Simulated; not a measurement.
# Run report: CHI₃, single-point calculation

- system: CHI₃ (iodoform)
- method: CAM-B3LYP/def2-SV(P), RKS, core potentials def2-SV(P)

The geometry comes from this level: PBE0-D4/def2-TZVP.

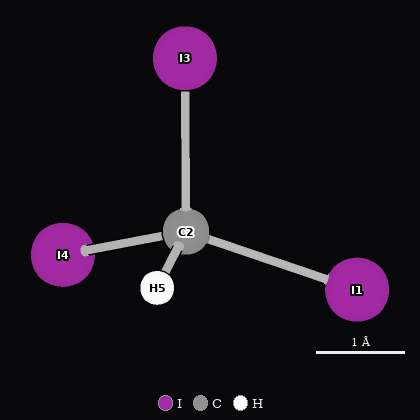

Fig. 1: The structure (ball-and-stick view, seen at a tilt; atoms are numbered from 1 in the order of the input). Bond lengths as drawn: C–H 1.08 Å and C–I 2.13 Å.

Input:
```yaml
crystal:
  periodic: [false, false, false]
  atoms:
    - {symbol: I, position_ang: [-0.690200, 1.377780, 1.420020]}
    - {symbol: C, position_ang: [0.062300, 0.080160, -0.090840]}
    - {symbol: I, position_ang: [1.554280, -1.251560, 0.639420]}
    - {symbol: I, position_ang: [-1.484120, -0.923940, -1.155340]}
    - {symbol: H, position_ang: [0.557720, 0.717560, -0.813260]}
basis:
  gaussian:
    orbitals: def2-SV_P_.json
hamiltonian:
  xc: {name: CAM-B3LYP}
```

Launched with:
```bash
dft run input.yaml --threads 1 --pin off --max-ram 3480MiB --events-out events.jsonl --progress --plain --runs-dir runs
```

The program's output:
```
Functional definition: CAM-B3LYP
  name "CAM-B3LYP"
  parameter alpha = 0.19
  parameter beta = 0.46
  parameter omega = 0.33/bohr
  parameter ac = 0.81
  exchange = (1 - alpha - beta)*b88_x + beta*b88_x_sr(omega) + alpha*exact_x + beta*exact_x_lr(omega)
  correlation = (1 - ac)*vwn5_c + ac*lyp_c
1184 factors; integrals over basis functions are off by at most 3.7e-4 eV
272 factors; integrals over basis functions are off by at most 1.6e-6 eV
mean field evaluation 1: about -25353.3143 eV, gradient 8.3e0 eV
mean field evaluation 2: about -25353.5062 eV, gradient 3.3e0 eV
mean field evaluation 4: about -25353.5372 eV, gradient 7.4e-1 eV
mean field evaluation 8: about -25353.6108 eV, gradient 2.7e-2 eV
mean field evaluation 16: about -25353.6108 eV, gradient 4.3e-5 eV
mean field -25353.61079627 eV, -931.7280114682 hartree, gradient 4.3e-5 eV, S^2 0.000000; 0 other end points of the search recorded, 0 dependent functions left out
reference -25353.61091070 eV, -931.7280156736 hartree; 41, 41 occupied and 53, 53 virtual orbitals, 1184 factors
Total energy: -25353.61091070 eV, -931.7280156736 hartree
```

Key numbers:

```csv
quantity,value
outcome,converged
total energy,−931.728016 hartree
basis functions,94
SCF solution under orbital rotations,stable
hardware,"1 thread of Intel Xeon @ 2.50GHz (Skylake/Cascade Lake), 16 GiB of memory available, shared host"
wall time,6 s
peak memory,0.29 GiB
```
